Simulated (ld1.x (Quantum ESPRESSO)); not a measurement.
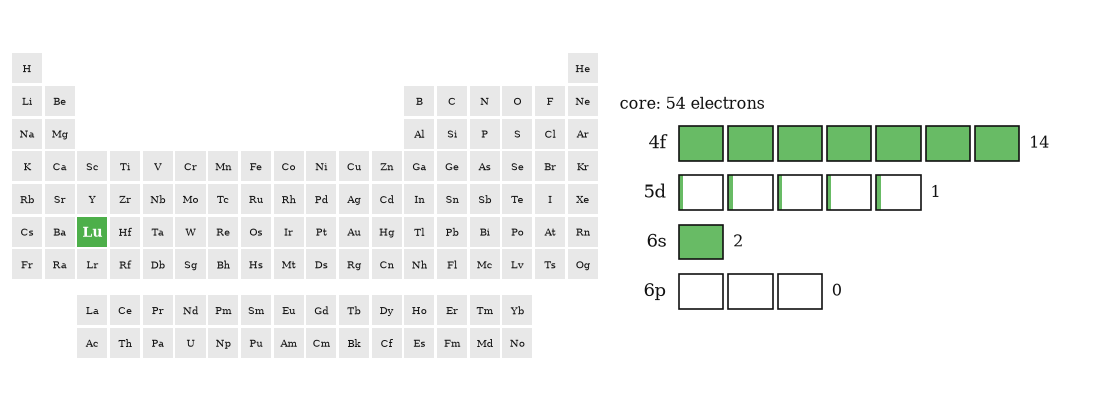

Left, the place of lutetium in the periodic table; right, the valence shells of the reference configuration: a box for each of the 2l + 1 orbitals, shaded by the share of the shell that is filled, with the electron count at the right.

Pseudopotential generation: Lu (part 1 of 2)

Lutetium (Lu, Z = 71), core [Xe], reference valence 4f14 5d1 6s2 6p0, valence charge 17. Computed at this level: TM potential, PBE, scalar-relativistic, made with ld1.x (Quantum ESPRESSO) 7.5.

Input:
```
 &input
   title='Lu', zed=71., rel=1, dft='PBE', iswitch=3,
   config='[Xe] 4f14 5d1 6s2 6p0',
   nld=4, rlderiv=3.00, eminld=-3.0, emaxld=5.0, deld=0.02
 /
 &inputp
   pseudotype=2, tm=.true., lloc=2,
   nlcc=.true., new_core_ps=.true.,
   file_pseudopw='Lu.UPF', file_wfcaegen='ae.wfc', file_wfcncgen='nc.wfc', file_beta='beta', file_chi='chi'
 /
4
6S  1  0   2.00   0.00  2.60  2.60  0.0
6P  2  1   0.00   0.00  2.75  2.75  0.0
4F  4  3  14.00   0.00  0.85  0.85  0.0
5D  3  2   1.00   0.00  2.55  2.55  0.0
 &test
   configts(1)='4f14 5d1 6s2 6p0'
 /
```

Input of the test run:
```
 &input
   title='Lu', zed=71., rel=1, dft='PBE', iswitch=2,
   config='[Xe] 4f14 5d1 6s2 6p0'
 /
 &test
   file_pseudo='Lu.UPF', nconf=8,
   configts(1)='4f14 5d1 6s2 6p0',
   configts(2)='4f14 5d1 6s1 6p0',
   configts(3)='4f14 5d1 6s0 6p0',
   configts(4)='4f14 5d0 6s0 6p0',
   configts(5)='4f13 5d0 6s0 6p0',
   configts(6)='4f14 5d0 6s2 6p1',
   configts(7)='4f14 5d1 6s1 6p1',
   configts(8)='4f13 5d1 6s2 6p0'
 /
```

Launched with:
```bash
ld1.x < Lu.in > Lu.out
```

The program's output:
```
     Program LD1 v.7.5
     --------------------------- All-electron run ----------------------------

     Lu
     scalar relativistic calculation

     atomic number is 71.00
     dft =PBE   lsd =0 sic =0 latt =0  beta=0.20 tr2=1.0E-14
     Exchange-correlation= PBE
                           (   1   4   3   4   0   0   0)
     mesh =1271 r(mesh) = 100.71756 a.u. xmin = -7.00 dx = 0.01250
     1 Ry =  13.60569312 eV, c = 137.03599908

     n l     nl                  e(Ry)          e(Ha)          e(eV)
     1 0     1S 1( 2.00)     -4648.5360     -2324.2680    -63246.5547
     2 0     2S 1( 2.00)      -791.2845      -395.6422    -10765.9736
     2 1     2P 1( 6.00)      -696.0548      -348.0274     -9470.3078
     3 0     3S 1( 2.00)      -179.3236       -89.6618     -2439.8215
     3 1     3P 1( 6.00)      -150.7516       -75.3758     -2051.0794
     4 0     4S 1( 2.00)       -35.6988       -17.8494      -485.7065
     4 1     4P 1( 6.00)       -26.3256       -13.1628      -358.1779
     3 2     3D 1(10.00)      -116.4756       -58.2378     -1584.7315
     5 0     5S 1( 2.00)        -4.4877        -2.2439       -61.0585
     5 1     5P 1( 6.00)        -2.3270        -1.1635       -31.6611
     4 2     4D 1(10.00)       -14.1055        -7.0527      -191.9148
     4 3     4F 1(14.00)        -0.7073        -0.3537        -9.6238
     5 2     5D 1( 1.00)        -0.1286        -0.0643        -1.7493
     6 0     6S 1( 2.00)        -0.3424        -0.1712        -4.6591
     6 1     6P 1( 0.00)        -0.0988        -0.0494        -1.3448

     final scf error:  8.2E-15 reached in  37 iterations

     Etot =  -29126.697659 Ry,  -14563.348830 Ha, -396288.910041 eV

     Ekin =   31830.985536 Ry,   15915.492768 Ha,  433082.621009 eV
     Encl =  -71781.075823 Ry,  -35890.537911 Ha, -976631.289684 eV
     Eh   =   11423.681959 Ry,    5711.840979 Ha,  155427.111063 eV
     Exc  =    -600.289331 Ry,    -300.144666 Ha,   -8167.352428 eV

     normalization and overlap integrals

     s(1S/1S) =  1.000000  <r> =   0.0193  <r2> =    0.0005  r(max) =   0.0121
     s(2S/2S) =  1.000000  <r> =   0.0818  <r2> =    0.0079  r(max) =   0.0689
     s(2P/2P) =  1.000000  <r> =   0.0729  <r2> =    0.0065  r(max) =   0.0564
     s(3S/3S) =  1.000000  <r> =   0.2126  <r2> =    0.0517  r(max) =   0.1969
     s(3P/3P) =  1.000000  <r> =   0.2123  <r2> =    0.0523  r(max) =   0.1920
     s(4S/4S) =  1.000000  <r> =   0.4779  <r2> =    0.2579  r(max) =   0.4437
     s(4P/4P) =  1.000000  <r> =   0.5078  <r2> =    0.2935  r(max) =   0.4664
     s(3D/3D) =  1.000000  <r> =   0.1925  <r2> =    0.0434  r(max) =   0.1572
     s(5S/5S) =  1.000000  <r> =   1.1711  <r2> =    1.5453  r(max) =   1.0380
     s(5P/5P) =  1.000000  <r> =   1.3946  <r2> =    2.2180  r(max) =   1.1910
     s(4D/4D) =  1.000000  <r> =   0.5475  <r2> =    0.3481  r(max) =   0.4782
     s(4F/4F) =  1.000000  <r> =   0.7246  <r2> =    0.7011  r(max) =   0.4664
     s(5D/5D) =  1.000000  <r> =   2.9304  <r2> =   11.0633  r(max) =   1.8447
     s(6S/6S) =  1.000000  <r> =   3.6444  <r2> =   15.1664  r(max) =   3.0797
     s(6P/6P) =  1.000000  <r> =   5.3952  <r2> =   33.9240  r(max) =   4.2623

     ------------------------ End of All-electron run ------------------------

     --------------------- Generating NC pseudopotential ---------------------

      Generating local pot.: lloc=2, matching radius rcloc =   2.5500

      Computing core charge for nlcc:

       r > 0.57 : true rho core
      Core charge pseudized with two Bessel functions
      Integrated core pseudo-charge :  34.81

      Wfc   6S  rcut= 2.618  Using Troullier-Martins method

      Wfc   6P  rcut= 2.752  Using Troullier-Martins method

      Wfc   4F  rcut= 0.850  Using Troullier-Martins method

     ------------------- End of pseudopotential generation -------------------

     --------------------------- All-electron run ----------------------------

     Lu
     scalar relativistic calculation

     atomic number is 71.00
     dft =PBE   lsd =0 sic =0 latt =0  beta=0.20 tr2=1.0E-14
     Exchange-correlation= PBE
                           (   1   4   3   4   0   0   0)
     mesh =1271 r(mesh) = 100.71756 a.u. xmin = -7.00 dx = 0.01250
     1 Ry =  13.60569312 eV, c = 137.03599908

     n l     nl                  e(Ry)          e(Ha)          e(eV)
     1 0     1S 1( 2.00)     -4648.5360     -2324.2680    -63246.5547
     2 0     2S 1( 2.00)      -791.2845      -395.6422    -10765.9736
     2 1     2P 1( 6.00)      -696.0548      -348.0274     -9470.3078
     3 0     3S 1( 2.00)      -179.3236       -89.6618     -2439.8215
     3 1     3P 1( 6.00)      -150.7516       -75.3758     -2051.0794
     4 0     4S 1( 2.00)       -35.6988       -17.8494      -485.7065
     4 1     4P 1( 6.00)       -26.3256       -13.1628      -358.1779
     3 2     3D 1(10.00)      -116.4756       -58.2378     -1584.7315
     5 0     5S 1( 2.00)        -4.4877        -2.2439       -61.0585
     5 1     5P 1( 6.00)        -2.3270        -1.1635       -31.6611
     4 2     4D 1(10.00)       -14.1055        -7.0527      -191.9148
     4 3     4F 1(14.00)        -0.7073        -0.3537        -9.6238
     5 2     5D 1( 1.00)        -0.1286        -0.0643        -1.7493
     6 0     6S 1( 2.00)        -0.3424        -0.1712        -4.6591
     6 1     6P 1( 0.00)        -0.0988        -0.0494        -1.3448

     final scf error:  8.2E-15 reached in  37 iterations

     Etot =  -29126.697659 Ry,  -14563.348830 Ha, -396288.910041 eV

     Ekin =   31830.985536 Ry,   15915.492768 Ha,  433082.621009 eV
     Encl =  -71781.075823 Ry,  -35890.537911 Ha, -976631.289684 eV
     Eh   =   11423.681959 Ry,    5711.840979 Ha,  155427.111063 eV
     Exc  =    -600.289331 Ry,    -300.144666 Ha,   -8167.352428 eV

     normalization and overlap integrals

     s(1S/1S) =  1.000000  <r> =   0.0193  <r2> =    0.0005  r(max) =   0.0121
     s(2S/2S) =  1.000000  <r> =   0.0818  <r2> =    0.0079  r(max) =   0.0689
     s(2P/2P) =  1.000000  <r> =   0.0729  <r2> =    0.0065  r(max) =   0.0564
     s(3S/3S) =  1.000000  <r> =   0.2126  <r2> =    0.0517  r(max) =   0.1969
     s(3P/3P) =  1.000000  <r> =   0.2123  <r2> =    0.0523  r(max) =   0.1920
     s(4S/4S) =  1.000000  <r> =   0.4779  <r2> =    0.2579  r(max) =   0.4437
     s(4P/4P) =  1.000000  <r> =   0.5078  <r2> =    0.2935  r(max) =   0.4664
     s(3D/3D) =  1.000000  <r> =   0.1925  <r2> =    0.0434  r(max) =   0.1572
     s(5S/5S) =  1.000000  <r> =   1.1711  <r2> =    1.5453  r(max) =   1.0380
     s(5P/5P) =  1.000000  <r> =   1.3946  <r2> =    2.2180  r(max) =   1.1910
     s(4D/4D) =  1.000000  <r> =   0.5475  <r2> =    0.3481  r(max) =   0.4782
     s(4F/4F) =  1.000000  <r> =   0.7246  <r2> =    0.7011  r(max) =   0.4664
     s(5D/5D) =  1.000000  <r> =   2.9304  <r2> =   11.0633  r(max) =   1.8447
     s(6S/6S) =  1.000000  <r> =   3.6444  <r2> =   15.1664  r(max) =   3.0797
     s(6P/6P) =  1.000000  <r> =   5.3952  <r2> =   33.9240  r(max) =   4.2623

     ------------------------ End of All-electron run ------------------------

     Computing logarithmic derivative in   2.98497
     Computing logarithmic derivative in   2.98497
     Computing the partial wave expansion
     R is outside the sphere for l=    0 j= 0.00
     R is outside the sphere for l=    1 j= 0.00
       no projector for channel:   2
     R is outside the sphere for l=    3 j= 0.00

     ---------------------- Testing the pseudopotential ----------------------

     Lu
     scalar relativistic calculation

     atomic number is 71.00   valence charge is 17.00
     dft =PBE   lsd =0 sic =0 latt =0  beta=0.20 tr2=1.0E-14
     mesh =1271 r(mesh) = 100.71756 xmin = -7.00 dx = 0.01250

     n l     nl             e AE (Ry)        e PS (Ry)    De AE-PS (Ry)
     4 3     4F   1(14.00)       -0.70733       -0.70720       -0.00013
     3 2     5D   1( 1.00)       -0.12857       -0.12857       -0.00000
     1 0     6S   1( 2.00)       -0.34244       -0.34244        0.00000
     2 1     6P   1( 0.00)       -0.09884       -0.09884       -0.00000

     eps = 2.6E-15  iter = 13

     Etot =  -29126.697659 Ry,  -14563.348830 Ha, -396288.910041 eV
     Etotps =  -417.824080 Ry,    -208.912040 Ha,   -5684.786209 eV

     Ekin =     682.953484 Ry,     341.476742 Ha,    9292.055520 eV
     Encl =    -612.467583 Ry,    -306.233791 Ha,   -8333.045979 eV
     Ehrt =     281.449685 Ry,     140.724843 Ha,    3829.318050 eV
     Ecxc =    -189.498706 Ry,     -94.749353 Ha,   -2578.261242 eV
     (Ecc =    -129.460324 Ry,     -64.730162 Ha,   -1761.397439 eV)
     Epseu=    -580.260960 Ry,    -290.130480 Ha,   -7894.852557 eV

     ---------------------- End of pseudopotential test ----------------------
```

Output of the test run (extracts):
```
     ---------------------- Testing the pseudopotential ----------------------

     Lu
     scalar relativistic calculation

     atomic number is 71.00   valence charge is 17.00
     dft =PBE   lsd =0 sic =0 latt =0  beta=0.20 tr2=1.0E-14
     mesh =1271 r(mesh) = 100.71756 xmin = -7.00 dx = 0.01250

     n l     nl             e AE (Ry)        e PS (Ry)    De AE-PS (Ry)
     4 3     4F   1(14.00)       -0.70733       -0.70720       -0.00013
     3 2     5D   1( 1.00)       -0.12857       -0.12857       -0.00000
     1 0     6S   1( 2.00)       -0.34244       -0.34244        0.00000
     2 1     6P   1( 0.00)       -0.09884       -0.09884       -0.00000

     eps = 1.5E-15  iter = 13

     Etot =  -29126.697659 Ry,  -14563.348830 Ha, -396288.910041 eV
     Etotps =  -417.824079 Ry,    -208.912040 Ha,   -5684.786203 eV

     Ekin =     682.953485 Ry,     341.476743 Ha,    9292.055541 eV
     Encl =    -612.467582 Ry,    -306.233791 Ha,   -8333.045963 eV
     Ehrt =     281.449684 Ry,     140.724842 Ha,    3829.318036 eV
     Ecxc =    -189.498706 Ry,     -94.749353 Ha,   -2578.261242 eV
     (Ecc =    -129.460324 Ry,     -64.730162 Ha,   -1761.397439 eV)
     Epseu=    -580.260962 Ry,    -290.130481 Ha,   -7894.852574 eV

     ---------------------- End of pseudopotential test ----------------------

     ---------------------- Testing the pseudopotential ----------------------

     Lu
     scalar relativistic calculation

     atomic number is 71.00   valence charge is 17.00
     dft =PBE   lsd =0 sic =0 latt =0  beta=0.20 tr2=1.0E-14
     mesh =1271 r(mesh) = 100.71756 xmin = -7.00 dx = 0.01250

     n l     nl             e AE (Ry)        e PS (Ry)    De AE-PS (Ry)
     4 3     4F   1(14.00)       -1.20018       -1.19471       -0.00547  !
     3 2     5D   1( 1.00)       -0.57837       -0.57855        0.00017
     1 0     6S   1( 1.00)       -0.75043       -0.75131        0.00089
     2 1     6P   1( 0.00)       -0.44222       -0.44222        0.00000

     eps = 4.6E-15  iter = 12

     Etot =  -29126.156336 Ry,  -14563.078168 Ha, -396281.544964 eV
     Etotps =  -417.282220 Ry,    -208.641110 Ha,   -5677.413833 eV
     dEtot_ae =       0.541323 Ry
     dEtot_ps =       0.541859 Ry,   Delta E=      -0.000536 Ry

     Ekin =     683.114562 Ry,     341.557281 Ha,    9294.247103 eV
     Encl =    -604.215802 Ry,    -302.107901 Ha,   -8220.774786 eV
     Ehrt =     273.472367 Ry,     136.736184 Ha,    3720.781107 eV
     Ecxc =    -189.202170 Ry,     -94.601085 Ha,   -2574.226656 eV
     (Ecc =    -129.460324 Ry,     -64.730162 Ha,   -1761.397439 eV)
     Epseu=    -580.451178 Ry,    -290.225589 Ha,   -7897.440600 eV

     ---------------------- End of pseudopotential test ----------------------

     ---------------------- Testing the pseudopotential ----------------------

     Lu
     scalar relativistic calculation

     atomic number is 71.00   valence charge is 17.00
     dft =PBE   lsd =0 sic =0 latt =0  beta=0.20 tr2=1.0E-14
     mesh =1271 r(mesh) = 100.71756 xmin = -7.00 dx = 0.01250

     n l     nl             e AE (Ry)        e PS (Ry)    De AE-PS (Ry)
     4 3     4F   1(14.00)       -1.78679       -1.77869       -0.00811  !
     3 2     5D   1( 1.00)       -1.10711       -1.11050        0.00339
     1 0     6S   1( 0.00)       -1.21097       -1.21487        0.00390
     2 1     6P   1( 0.00)       -0.83773       -0.83773        0.00000

     eps = 5.9E-15  iter = 12

     Etot =  -29125.180370 Ry,  -14562.590185 Ha, -396268.266269 eV
     Etotps =  -416.303740 Ry,    -208.151870 Ha,   -5664.100938 eV
     dEtot_ae =       1.517289 Ry
     dEtot_ps =       1.520339 Ry,   Delta E=      -0.003050 Ry

     Ekin =     683.414973 Ry,     341.707487 Ha,    9298.334401 eV
     Encl =    -594.276471 Ry,    -297.138236 Ha,   -8085.543296 eV
     Ehrt =     264.466819 Ry,     132.233409 Ha,    3598.254379 eV
     Ecxc =    -188.878616 Ry,     -94.439308 Ha,   -2569.824487 eV
     (Ecc =    -129.460324 Ry,     -64.730162 Ha,   -1761.397439 eV)
     Epseu=    -581.030445 Ry,    -290.515223 Ha,   -7905.321935 eV

     ---------------------- End of pseudopotential test ----------------------
```

(Continued in part 2.) Outcome of the run: generated, with a ghost state; 4f isn't converged at 400 Ry in the Bessel test.

The run behind this took 4.3 s of wall time on one thread (processor not recorded).
